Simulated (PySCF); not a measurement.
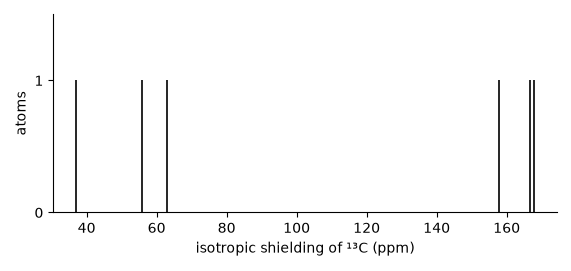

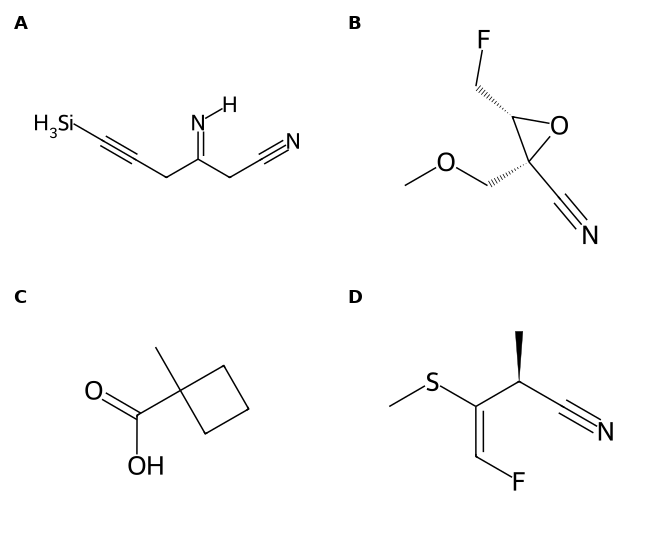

The sticks are computed shieldings of one of the molecules, for one fixed geometry (GFN2-xTB) with near-equal lines merged to their mean. Low shielding means a high chemical shift. Method: GIAO PBE0/pcSseg-1 NMR shielding, non-relativistic, gas phase (PySCF 2.14.0).

Match the spectrum to a structure.

Answer. D, `CS/C(=C/F)[C@@H](C)C#N`. Its 6 C atoms give lines at 37.0, 55.9, 62.9, 157.8, 166.7, 167.8 ppm.

The geometry is semi-empirical. Around Si such bond lengths and angles can be off by a tenth of an ångström or more and by several degrees, and values that hang on the shape move with them.

Cost: 4 timed runs behind this (PBE0/pcSseg-1 NMR shielding; inputs of 17 to 18 atoms) took 31 to 43 s of wall time each, on one thread of Arm Neoverse V1 or Arm Neoverse V2. The hosts were shared with other jobs.
